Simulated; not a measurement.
**Ga: response to a displaced atom**

Ga is deformed so: atom 2 (Ga) moved by (0.085, 0.085, 0.000) Å. What stress and forces result, by LAPW, PAW and all-electron datasets made for the crystal?

Computed with an electronic-structure code (DFT PBE, scalar-relativistic, unless a step's input says otherwise).

1 further run of the same task is left out (set aside as unsound or not needed).

### 1 The starting structure

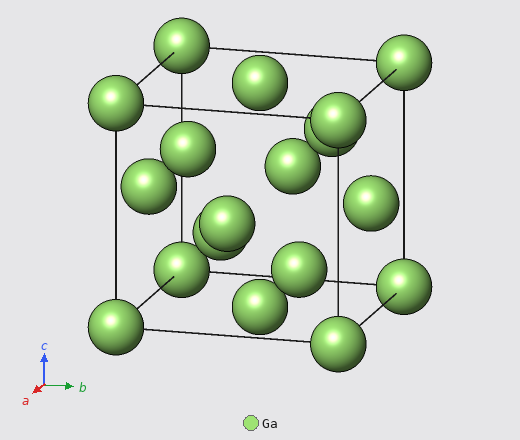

The starting structure, seen slightly off an axis (gallium green). Atoms on the faces are drawn again on the opposite ones. The cell drawn here is the conventional one.

Coordinates:

```cif
data_structure
_symmetry_space_group_name_H-M 'Fd-3m:1'
_symmetry_Int_Tables_number 227
_cell_length_a 5.8773
_cell_length_b 5.8773
_cell_length_c 5.8773
_cell_angle_alpha 90.000
_cell_angle_beta 90.000
_cell_angle_gamma 90.000
_cell_volume 203.02
loop_
_atom_site_label
_atom_site_type_symbol
_atom_site_symmetry_multiplicity
_atom_site_Wyckoff_symbol
_atom_site_fract_x
_atom_site_fract_y
_atom_site_fract_z
_atom_site_occupancy
Ga1 Ga 8 b 0.00000 0.00000 0.50000 1
```

The file gives the conventional cell by its symmetry; the runs use the cell typed in the input.

Atoms are numbered in the order of the input: Ga1, Ga2.

### 2 The deformed structure

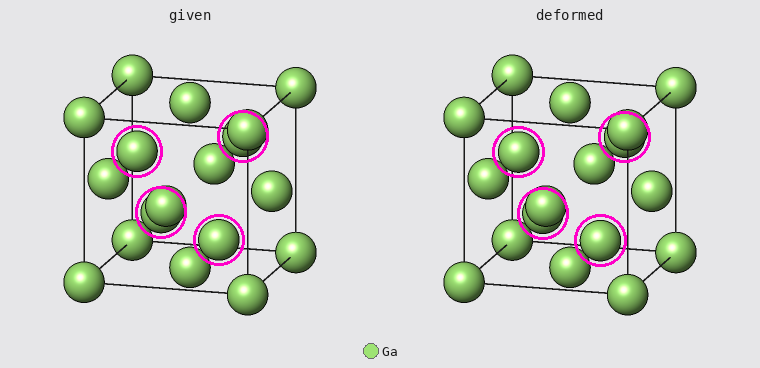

Given and deformed, at one scale; the moved atom is ringed.

Space group Fd-3m before, C2/m after.

### 3 All-electron LAPW

The input, input.yaml:

```yaml
crystal:
  lattice:
    - [0.0, 2.9386428044, 2.9386428044]
    - [2.9386428044, 0.0, 2.9386428044]
    - [2.9386428044, 2.9386428044, 0.0]
  atoms:
    - { symbol: Ga, position: [0.0, 0.0, 0.0] }
    - { symbol: Ga, position: [0.25, 0.25, 0.2788748942] }
kpoints:
  mp_grid: { grid: [12, 12, 12] }
scf:
  occupations: { method: fermi_dirac, width: 0.05 }
hamiltonian:
  xc: pbe
  pseudopotentials: { kind: all_electron, lapw: { basis_error: 0.0005 } }
output:
  forces: true
  stress: true
  eigenvalues: true
```

What it wrote, cut to the lines that bear on the results:

```text
LAPW: plane waves up to 9.549 Å⁻¹, error target 5.0e-4 eV per atom; small_component_spin mean_spin; Ga in spheres of 1.224 Å, 21 of its electrons in bands, Dirac shells []
[...]
Pseudopotentials: kind: all_electron
Pseudopotential: Ga, LAPW, valence charge 21, Koelling and Harmon's equation, gaussian nucleus
Functional definition: PBE
[...]
Crystal: 2 atoms, lattice volume = 50.754 Å³
Basis set: ecut = 347.43761333422975 eV, 725 PW (Γ), exchange–correlation at level 2
Bands: 26, of which v1, the nominal top of the filled ones, is band 21 counted from 1 (20 counted from 0)
Symmetry: 4 space group operations
Space group: C2/m (ITA 12), of the structure as read, at distance tolerance 3.7e-5 Å
k-points: 476 of 1728
[...]
SCF iter   1: F=—  HF=-105799.140244 eV  |F-HF|=—  |Δ(HF+E_count)|=         —  Δρ=1.39e-2  dr2=6.84e-2  ethr=1.61e-4  ⟨swp⟩=3.0  Hψ=80032  notcnv=0
[...]
SCF iter   7: F=-105799.113920 eV  HF=-105799.113920 eV  |F-HF|=8.28e-8  |Δ(HF+E_count)|=   7.97e-7  Δρ=1.27e-5  dr2=5.26e-8  ethr=7.62e-9  ⟨swp⟩=3.0  Hψ=36324  notcnv=0
[...]
SCF converged after 7 iterations
Free energy (F): -105799.113920 eV
[...]
E sigma→0 (E₀):  -105799.108516 eV
Entropy (-TS):   -0.010808 eV (-5.404 meV/atom)
Fermi energy:    7.211148 eV
[...]
--- Forces (eV/Å), atoms counted from 1 ---
  atom   1  Ga     0.31161418     0.31161418    -0.12963328
  atom   2  Ga    -0.31161418    -0.31161418     0.12963328
[...]
--- Stress (GPa, compression-positive) ---
        0.193665       0.320536      -2.009148
        0.320536       0.193665      -2.009148
       -2.009148      -2.009148       0.400257
  P = ⅓ Tr σ = 0.2625 GPa (2.625 kbar)
--- Band table (eV; the first three rows and the last of 476) ---
  k-point 0: bands = ["-136.2357", "-136.2328", "-86.9732", "-86.9674", "-86.9668", "-86.9656", "-86.9569", "-86.9486", "-7.5567", "-7.5171", "-7.5048", "-7.4876", "-7.4834", "-7.1907", "-7.1818", "-7.1598", "-7.1278", "-7.1236", "-2.1074", "9.5535", "9.9612", "10.3564", "10.6073", [...]
[...]
```

Wall time 2.4 min (1 thread, shared host).

In short: pressure 0.26 GPa; no gap; largest force 0.459 eV/Å.

### 4 Frozen-core PAW

input.yaml: that of step 3 with these lines changed.

```diff
@@ -14,3 +14,3 @@
   xc: pbe
-  pseudopotentials: { kind: all_electron, lapw: { basis_error: 0.0005 } }
+  pseudopotentials: { kind: paw }
 output:
@@ -19 +19,2 @@
   eigenvalues: true
+  efg: { contact_densities: true }
```

What it wrote, cut to the lines that bear on the results:

```text
[...]
Pseudopotentials: kind: paw
Pseudopotential: Ga, paw, valence charge 13, recommended cutoff 420 eV (normal)
[... 1 set-up line as earlier in the session ...]
[...]
Crystal: 2 atoms, lattice volume = 50.754 Å³
Basis set: ecut = 420 eV, 965 PW (Γ), exchange–correlation on 60×60×60 points (8 copies of the dense FFT grid, shifted against one another)
Bands: 17, of which v1, the nominal top of the filled ones, is band 13 counted from 1 (12 counted from 0)
[... 2 set-up lines as earlier in the session ...]
k-points: 476 of 1728
[...]
SCF iter   1: F=—  HF=-7565.460833 eV  |F-HF|=—  |Δ(HF+E_count)|=         —  Δρ=2.28e-3  dr2=2.60e-3  ethr=1.77e-3  ⟨swp⟩=5.9  Hψ=39456  notcnv=0
[...]
  atom   1  Ga     0.31203191     0.31203191    -0.12974136
  atom   2  Ga    -0.31203191    -0.31203191     0.12974136
[...]
--- Stress (GPa, compression-positive) ---
        0.185832       0.321105      -2.010540
        0.321105       0.185832      -2.010540
       -2.010540      -2.010540       0.392916
  P = ⅓ Tr σ = 0.2549 GPa (2.549 kbar)
--- PAW observables at the nuclei: V_zz in 10²¹ V/m², potentials from the cell's mean, atoms counted from 1 ---
  atom   1  Ga V_zz =    +2.704166   η = 0.9943   by run symmetry: allowed
            electrostatic potential = -4128.785648 V   contact ρ = 187439.666857 e/Å³
  atom   2  Ga V_zz =    +2.704166   η = 0.9943   by run symmetry: allowed
            electrostatic potential = -4128.785648 V   contact ρ = 187439.666857 e/Å³
--- Band table (eV; the first three rows and the last of 476) ---
  k-point 0: bands = ["-9.0869", "-9.0473", "-9.0353", "-9.0176", "-9.0134", "-8.7213", "-8.7122", "-8.6902", "-8.6580", "-8.6538", "-3.6338", "8.0279", "8.4355", "8.8303", "9.0769", "10.1214", "10.4392"]
[...]
```

Wall time 18 s (1 thread, shared host).

Result: pressure 0.25 GPa; no gap; largest force 0.460 eV/Å; Vzz Ga1 2.70 (η = 0.99) (10²¹ V/m²).

### 5 All-electron PAW on datasets made for the crystal

input.yaml: that of step 4 with these lines changed.

```diff
@@ -14,3 +14,3 @@
   xc: pbe
-  pseudopotentials: { kind: paw }
+  pseudopotentials: { kind: all_electron, datasets: crystal }
 output:
```

What it wrote, cut to the lines that bear on the results:

```text
[...]
[... 1 set-up line as earlier in the session ...]
Pseudopotential: Ga, paw, valence charge 13, recommended cutoff 300 eV (normal), Koelling and Harmon's equation, gaussian nucleus
[... 1 set-up line as earlier in the session ...]
[...]
Crystal: 2 atoms, lattice volume = 50.754 Å³
Basis set: ecut = 300 eV, 609 PW (Γ), exchange–correlation on 48×48×48 points (8 copies of the dense FFT grid, shifted against one another)
Bands: 17, of which v1, the nominal top of the filled ones, is band 13 counted from 1 (12 counted from 0)
[... 2 set-up lines as earlier in the session ...]
k-points: 476 of 1728
[...]
SCF iter   1: F=—  HF=-105799.112789 eV  |F-HF|=—  |Δ(HF+E_count)|=         —  Δρ=1.95e-2  dr2=1.53e-1  ethr=6.36e-4  ⟨swp⟩=4.1  Hψ=43292  notcnv=0
[...]
--- Forces (eV/Å), atoms counted from 1 ---
  atom   1  Ga     0.31183756     0.31183756    -0.12971780
  atom   2  Ga    -0.31183756    -0.31183756     0.12971780
[...]
--- Stress (GPa, compression-positive) ---
        0.194154       0.320799      -2.010148
        0.320799       0.194154      -2.010148
       -2.010148      -2.010148       0.400943
  P = ⅓ Tr σ = 0.2631 GPa (2.631 kbar)
--- PAW observables at the nuclei: V_zz in 10²¹ V/m², potentials from the cell's mean, atoms counted from 1 ---
  atom   1  Ga V_zz =    +2.723162   η = 0.9897   by run symmetry: allowed
            electrostatic potential = -4128.785827 V   contact ρ = 187509.405323 e/Å³
  atom   2  Ga V_zz =    +2.723162   η = 0.9897   by run symmetry: allowed
            electrostatic potential = -4128.785827 V   contact ρ = 187509.405323 e/Å³
--- Band table (eV; the first three rows and the last of 476) ---
  k-point 0: bands = ["-7.5564", "-7.5167", "-7.5043", "-7.4872", "-7.4830", "-7.1901", "-7.1814", "-7.1595", "-7.1274", "-7.1232", "-2.1074", "9.5534", "9.9613", "10.3565", "10.6073"]
[...]
```

Wall time 65 s (1 thread, shared host).

This run gives: pressure 0.26 GPa; no gap; largest force 0.460 eV/Å; Vzz Ga1 2.72 (η = 0.99) (10²¹ V/m²).

### 6 Side by side

Stress (GPa, compression positive):

| method | xx | yy | zz | yz | xz | xy |
| --- | --- | --- | --- | --- | --- | --- |
| LAPW | 0.19 | 0.19 | 0.40 | -2.01 | -2.01 | 0.32 |
| PAW | 0.19 | 0.19 | 0.39 | -2.01 | -2.01 | 0.32 |
| crystal datasets | 0.19 | 0.19 | 0.40 | -2.01 | -2.01 | 0.32 |

Forces (eV/Å):

```
atom  LAPW x  LAPW y  LAPW z   PAW x   PAW y   PAW z  crystal datasets x  crystal datasets y  crystal datasets z
 Ga1   0.312   0.312  -0.130   0.312   0.312  -0.130               0.312               0.312              -0.130
 Ga2  -0.312  -0.312   0.130  -0.312  -0.312   0.130              -0.312              -0.312               0.130
```

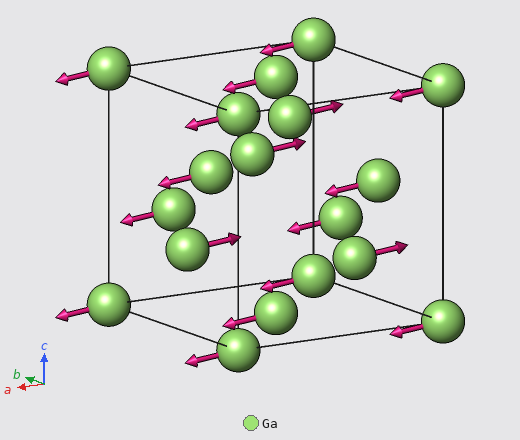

Forces of the LAPW run as arrows; the longest is 0.459 eV/Å.

```
          method  pressure (GPa)  largest force (eV/Å)  Vzz Ga1 (10²¹ V/m²)  SCF cycles, all passes     time
            LAPW            0.26                 0.459                    –                       7  2.4 min
             PAW            0.25                 0.460                 2.70                       6     18 s
crystal datasets            0.26                 0.460                 2.72                       9     65 s
```

### 7 Results

| quantity | value |
| --- | --- |
| pressure | LAPW 0.26, PAW 0.25, crystal datasets 0.26 GPa |
| largest shear or deviatoric stress (LAPW) | 2.01 GPa |
| force on Ga2 along the move | -0.441 eV/Å |

What this shows: Ga2 feels a force against its move, a stiffness of 3.67 eV/Å² with all periodic images moving together. No run of the undeformed cell stands beside it, so the pressure holds what the given cell had before the change. PAW: stress within 0.01 GPa of LAPW, forces within 1 meV/Å. Crystal datasets: stress within 0.01 GPa of LAPW, forces within 1 meV/Å.
